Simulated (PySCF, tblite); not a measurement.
# tetrafluorogermane (GeF4): dynamics, then NMR shifts and electronic excitations on frames, part 2 of 2

tblite 0.8.0 and PySCF 2.14.0. Atoms count from 0. Earlier steps stand in the parts before.

### 9 NMR shieldings: 800 fs, PBE0/pcSseg-1

What the job is given:

```
{"job": {"kind": "nmr", "xc": "PBE0", "basis": "pcSseg-1", "pop": false}, "charge": 0, "multiplicity": 1}
F      1.235300     0.193400    -0.924100
Ge    -0.173600    -0.675400    -0.957500
F     -0.078900    -1.781000    -2.147000
F     -1.539100     0.125200    -1.278100
F     -0.226600    -1.284300     0.637500
```

Method: GIAO PBE0/pcSseg-1 NMR shielding, non-relativistic, gas phase.

Log:

```text
coarse grid: 28616 points
cycle   1  E = -2475.4048449528  dE =  1.514e-03  |g| = 1.366e+00  |ddm| = 2.620e+00
cycle   2  E = -2475.1532629145  dE =  2.516e-01  |g| = 1.945e+00  |ddm| = 1.832e+00
cycle   3  E = -2475.6169217451  dE = -4.637e-01  |g| = 1.007e-01  |ddm| = 1.143e+00
cycle   4  E = -2475.6178938486  dE = -9.721e-04  |g| = 5.596e-02  |ddm| = 5.874e-02
cycle   5  E = -2475.6182312263  dE = -3.374e-04  |g| = 1.291e-02  |ddm| = 2.605e-02
cycle   6  E = -2475.6182540003  dE = -2.277e-05  |g| = 1.958e-03  |ddm| = 6.383e-03
cycle   7  E = -2475.6182544132  dE = -4.129e-07  |g| = 3.374e-04  |ddm| = 8.551e-04
final grid: 59456 points
cycle   8  E = -2475.6182962288  dE = -8.247e-08  |g| = 4.366e-04  |ddm| = 6.614e-04
cycle   9  E = -2475.6182961977  dE =  3.102e-08  |g| = 6.565e-04  |ddm| = 5.739e-04
cycle  10  E = -2475.6182962565  dE = -5.880e-08  |g| = 2.961e-05  |ddm| = 3.205e-04
cycle  11  E = -2475.6182962566  dE = -9.504e-11  |g| = 1.353e-05  |ddm| = 2.238e-05
converged SCF energy = -2475.6182962566

GIAO shielding tensors (ppm)
atom      isotropic    diamagn.    paramagn.     s11        s22        s33       span
  0 F      357.900     475.334    -117.433    317.711    329.084    426.905    109.193
  1 Ge    1440.255    2756.145   -1315.891   1397.842   1448.395   1474.527     76.686
  2 F      363.879     473.827    -109.948    332.003    335.158    424.477     92.474
  3 F      366.324     474.500    -108.176    335.888    339.012    424.071     88.182
  4 F      347.372     475.400    -128.028    300.067    309.767    432.282    132.215
```

It took 16 s on 1 thread, shared host.

In short: δ F4 -176.4, F0 -187.0, F2 -192.9, F3 -195.4 ppm.

### 10 Ultraviolet spectrum: 800 fs, PBE0/def2-SVPD

What the job is given:

```
{"job": {"kind": "uv", "xc": "PBE0", "basis": "def2-SVPD", "nstates": 5, "ntriplets": 0}, "charge": 0, "multiplicity": 1}
F      1.235300     0.193400    -0.924100
Ge    -0.173600    -0.675400    -0.957500
F     -0.078900    -1.781000    -2.147000
F     -1.539100     0.125200    -1.278100
F     -0.226600    -1.284300     0.637500
```

Method: TDDFT PBE0/def2-SVPD, vertical, gas phase, core orbitals frozen in the response.

Log:

```text
coarse grid: 28616 points
cycle   1  E = -2475.1527540054  dE =  3.220e-02  |g| = 1.022e+00  |ddm| = 3.542e+00
cycle   2  E = -2474.9617649884  dE =  1.910e-01  |g| = 1.556e+00  |ddm| = 3.040e+00
cycle   3  E = -2475.3167360207  dE = -3.550e-01  |g| = 5.259e-02  |ddm| = 1.625e+00
cycle   4  E = -2475.3169977711  dE = -2.618e-04  |g| = 3.426e-02  |ddm| = 1.195e-01
cycle   5  E = -2475.3171644241  dE = -1.667e-04  |g| = 8.941e-03  |ddm| = 2.744e-02
cycle   6  E = -2475.3171768409  dE = -1.242e-05  |g| = 1.878e-03  |ddm| = 9.583e-03
cycle   7  E = -2475.3171772678  dE = -4.269e-07  |g| = 2.253e-04  |ddm| = 1.248e-03
final grid: 59456 points
cycle   8  E = -2475.3172358126  dE = -4.506e-08  |g| = 3.246e-04  |ddm| = 1.161e-03
cycle   9  E = -2475.3172357921  dE =  2.054e-08  |g| = 4.796e-04  |ddm| = 5.459e-04
cycle  10  E = -2475.3172358284  dE = -3.630e-08  |g| = 3.874e-05  |ddm| = 3.387e-04
cycle  11  E = -2475.3172358286  dE = -1.714e-10  |g| = 6.439e-06  |ddm| = 3.997e-05
converged SCF energy = -2475.3172358286

Static polarisability (au): isotropic 25.315, principal 24.198 25.334 26.412

Singlet excitations
state   eV       nm        f      main configurations
  1   9.2215    134.5   0.01243   H->L 0.97
  2   9.3755    132.2   0.00648   H-1->L 0.97
  3   9.6447    128.6   0.00254   H-2->L 0.97
  4  10.0815    123.0   0.05824   H-3->L 0.46, H-4->L 0.32
  5  10.1782    121.8   0.10190   H-4->L 0.50, H-5->L 0.19, H-3->L 0.17
```

It took 20 s on 1 thread, shared host.

In short: HOMO -12.62 eV, LUMO -1.56 eV; lowest singlet 9.22 eV.

### 11 Nuclear shieldings: 1000 fs, PBE0/pcSseg-1

What the job is given:

```
{"job": {"kind": "nmr", "xc": "PBE0", "basis": "pcSseg-1", "pop": false}, "charge": 0, "multiplicity": 1}
F      1.356100     0.257400    -0.808200
Ge    -0.215500    -0.492800    -0.599400
F     -0.433500    -1.386700    -2.042800
F     -1.442300     0.685400    -0.449000
F     -0.353800    -1.376300     0.745400
```

Method: GIAO PBE0/pcSseg-1 NMR shielding, non-relativistic, gas phase.

Log:

```text
coarse grid: 28616 points
cycle   1  E = -2475.3973432116  dE = -1.695e-01  |g| = 1.388e+00  |ddm| = 2.580e+00
cycle   2  E = -2475.0832923330  dE =  3.141e-01  |g| = 2.062e+00  |ddm| = 1.979e+00
cycle   3  E = -2475.6225461340  dE = -5.393e-01  |g| = 1.255e-01  |ddm| = 1.259e+00
cycle   4  E = -2475.6240444958  dE = -1.498e-03  |g| = 6.976e-02  |ddm| = 7.630e-02
cycle   5  E = -2475.6245950723  dE = -5.506e-04  |g| = 1.756e-02  |ddm| = 3.380e-02
cycle   6  E = -2475.6246368879  dE = -4.182e-05  |g| = 2.003e-03  |ddm| = 8.287e-03
cycle   7  E = -2475.6246372740  dE = -3.861e-07  |g| = 6.612e-04  |ddm| = 9.592e-04
final grid: 59456 points
cycle   8  E = -2475.6246877624  dE = -1.343e-08  |g| = 1.101e-03  |ddm| = 1.010e-03
cycle   9  E = -2475.6246874608  dE =  3.016e-07  |g| = 1.816e-03  |ddm| = 1.376e-03
cycle  10  E = -2475.6246879391  dE = -4.783e-07  |g| = 3.875e-05  |ddm| = 8.483e-04
cycle  11  E = -2475.6246879393  dE = -1.914e-10  |g| = 2.301e-05  |ddm| = 3.697e-05
converged SCF energy = -2475.6246879393

GIAO shielding tensors (ppm)
atom      isotropic    diamagn.    paramagn.     s11        s22        s33       span
  0 F      322.052     474.481    -152.429    260.873    271.303    433.979    173.105
  1 Ge    1462.292    2755.078   -1292.786   1429.564   1443.620   1513.693     84.129
  2 F      333.369     473.758    -140.389    279.298    291.530    429.280    149.982
  3 F      334.391     474.915    -140.524    285.831    289.703    427.641    141.810
  4 F      354.720     474.477    -119.757    320.323    324.382    419.455     99.132
```

Wall time 15 s (1 thread, shared host).

In short: δ F0 -151.1, F2 -162.4, F3 -163.4, F4 -183.8 ppm.

### 12 Excited states and response: 1000 fs, PBE0/def2-SVPD

What the job is given:

```
{"job": {"kind": "uv", "xc": "PBE0", "basis": "def2-SVPD", "nstates": 5, "ntriplets": 0}, "charge": 0, "multiplicity": 1}
F      1.356100     0.257400    -0.808200
Ge    -0.215500    -0.492800    -0.599400
F     -0.433500    -1.386700    -2.042800
F     -1.442300     0.685400    -0.449000
F     -0.353800    -1.376300     0.745400
```

Level: TDDFT PBE0/def2-SVPD, vertical, gas phase, core orbitals frozen in the response.

Log:

```text
coarse grid: 28616 points
cycle   1  E = -2475.1484032915  dE = -1.427e-01  |g| = 1.039e+00  |ddm| = 3.328e+00
cycle   2  E = -2474.9085404370  dE =  2.399e-01  |g| = 1.660e+00  |ddm| = 3.116e+00
cycle   3  E = -2475.3229571804  dE = -4.144e-01  |g| = 6.913e-02  |ddm| = 1.718e+00
cycle   4  E = -2475.3233929241  dE = -4.357e-04  |g| = 4.425e-02  |ddm| = 1.294e-01
cycle   5  E = -2475.3236801366  dE = -2.872e-04  |g| = 1.068e-02  |ddm| = 3.432e-02
cycle   6  E = -2475.3236972035  dE = -1.707e-05  |g| = 2.142e-03  |ddm| = 1.068e-02
cycle   7  E = -2475.3236977702  dE = -5.667e-07  |g| = 4.978e-04  |ddm| = 1.484e-03
final grid: 59456 points
cycle   8  E = -2475.3237279049  dE = -1.807e-08  |g| = 8.493e-04  |ddm| = 1.429e-03
cycle   9  E = -2475.3237276871  dE =  2.178e-07  |g| = 1.429e-03  |ddm| = 1.561e-03
cycle  10  E = -2475.3237280230  dE = -3.359e-07  |g| = 3.849e-05  |ddm| = 9.801e-04
cycle  11  E = -2475.3237280231  dE = -1.437e-10  |g| = 1.639e-05  |ddm| = 3.773e-05
converged SCF energy = -2475.3237280231

Static polarisability (au): isotropic 26.843, principal 25.771 26.827 27.930

Singlet excitations
state   eV       nm        f      main configurations
  1   8.4814    146.2   0.00578   H->L 0.97
  2   8.5980    144.2   0.00768   H-1->L 0.95
  3   8.7691    141.4   0.00693   H-2->L 0.96
  4   9.1457    135.6   0.04151   H-3->L 0.73, H-4->L 0.11
  5   9.2659    133.8   0.06044   H-4->L 0.61, H-3->L 0.14, H-5->L 0.09
```

It took 19 s on 1 thread, shared host.

In short: HOMO -12.64 eV, LUMO -2.23 eV; lowest singlet 8.48 eV.

### 13 Run by run: NMR shifts

Shifts (ppm), with basis size and wall time:

```csv
frame,F3,F4,F2,F0,Ge1,functions,time
250 fs,-120.2,-144.0,-149.5,-155.0,-144,109,21 s
425 fs,-147.9,-170.2,-168.3,-163.3,-134,109,14 s
625 fs,-161.0,-140.7,-167.7,-158.5,-138,109,14 s
800 fs,-195.4,-176.4,-192.9,-187.0,-109,109,16 s
1000 fs,-163.4,-183.8,-162.4,-151.1,-131,109,15 s
```

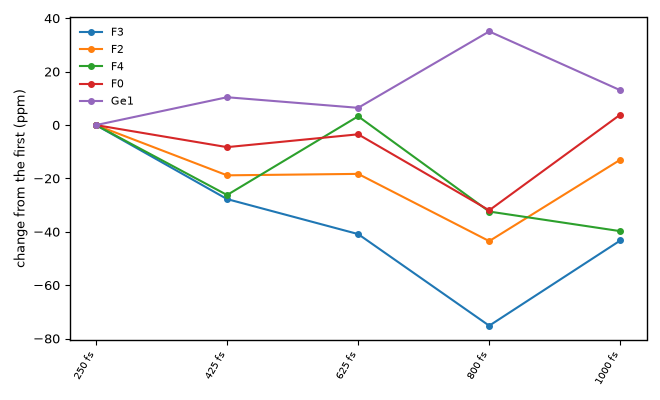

How the tabulated atoms move from run to run.

### 14 Run by run: electronic excitations

Excitations and ground-state properties, with basis size and wall time:

```csv
frame,lowest singlet (eV),brightest (eV),f,gap (eV),α (Å³),μ (D),functions,time
250 fs,7.65,8.67,0.034,9.55,4.14,0.98,130,27 s
425 fs,8.37,9.22,0.052,10.26,3.98,0.52,130,19 s
625 fs,8.18,9.11,0.057,10.09,4.03,0.72,130,19 s
800 fs,9.22,10.18,0.102,11.06,3.75,0.49,130,20 s
1000 fs,8.48,9.27,0.060,10.41,3.98,0.68,130,19 s
```

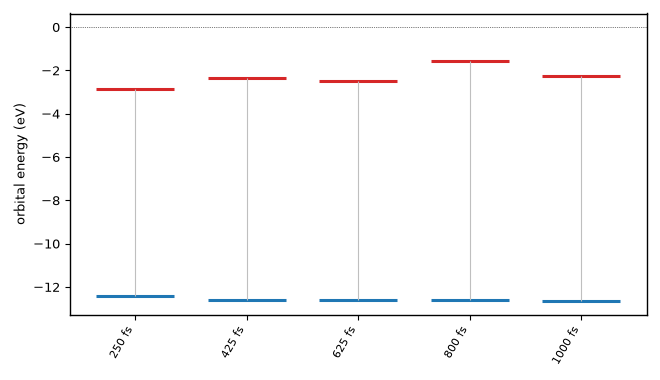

HOMO (blue) and LUMO (red) run by run.

### 15 Results

The summary covers parts 1 to 2.

| quantity | value |
| --- | --- |
| thermostat | 300 K |
| mean temperature, second half | 381 K |
| mean potential energy above the minimum | 0.14 eV |
| ¹⁹F shifts against CFCl3 (PBE0/pcSseg-1, 250 fs) | -120.2, -144.0, -149.5, -155.0 ppm |
| ⁷³Ge shifts against GeMe4 (PBE0/pcSseg-1, 250 fs) | -144 ppm |
| surface potential, least and greatest | -0.66 V and 3.25 V |
| lowest singlet (PBE0/def2-SVPD, 250 fs) | 7.65 eV (162 nm), f = 0.009 |
| brightest single state of those computed | state 5, 8.67 eV, f = 0.034 |
| range of the shift of F3 | -195.4 to -120.2 ppm |
| range of the lowest singlet | 7.65 to 9.22 eV |

In words: In the second half the potential energy averages 0.14 eV above the minimum; equipartition over 9 harmonic modes at 300 K would give 0.12 eV. With 5 atoms the temperature swings widely (96 to 670 K). Shifts at one fixed geometry are not the observed spectrum, which averages over the motion. In the first frame run (250 fs): The widest tensor belongs to F3: span 209 ppm, with a paramagnetic part of -183 ppm. At PBE0/pcSseg-1, counted by nearest atom on the grid, the HOMO lies on F3 68 %; F4 27 %, the LUMO on Ge1 37 %; F2 22 %. The first singlet state (HOMO→LUMO 0.97) lies at 7.65 eV and is weak; of the 5 states computed, the strongest absorption comes from state 5 at 8.67 eV (the last computed, so partners may be missing). Across the 5 runs the shift of F3 moves most, between -195.4 (800 fs) and -120.2 ppm (250 fs). The lowest singlet runs from 7.65 eV (250 fs) to 9.22 eV (800 fs), while the orbital gap spans 9.55 to 11.06 eV. The lowest state need not be the same one in every run. The runs solved for a few states only, so the brightest column depends on that window. Spin-orbit coupling is left out, which matters for shieldings and couplings at and beside the heavy atoms.
